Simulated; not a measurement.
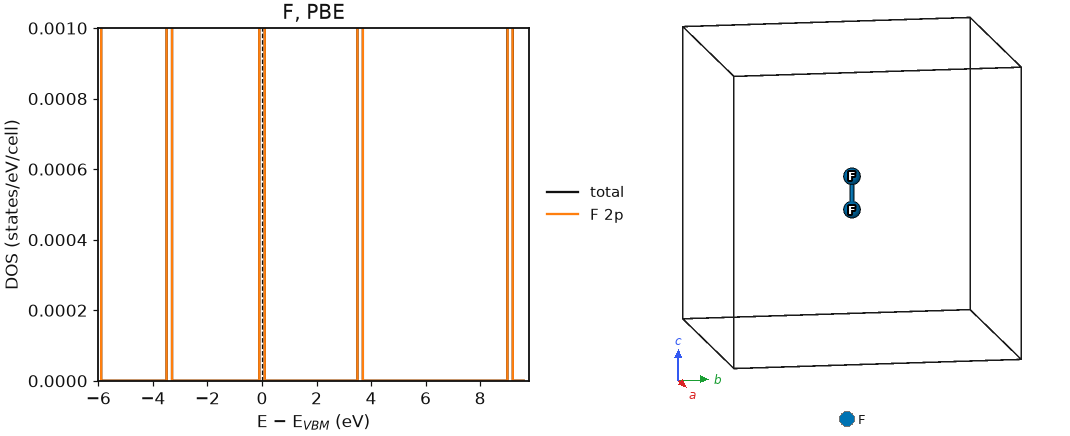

Density of states, beside the structure. Energies are counted from the top of the valence band. The partial curves are projected on Löwdin-orthogonalised atomic shells; they sum to less than the total at higher energies, where shells without a projector contribute.

Structure: F (molecule), 2 atoms in the cell, molecule type.

Method: DFT PBE, scalar-relativistic, plane waves, PAW, no spin polarisation, one k point, Γ.

> Is there a gap at the Fermi level, and how wide?

There is a gap; over the k points computed it is 3.60 eV.

> Which states form the top of the valence band?

By projected weight, the top eV of the valence band is F 2p almost alone.

Cost: a run of the PBE single point behind this (2 atoms in its input) took 1 s of wall time on 8 threads (processor not recorded). The program was a development build.
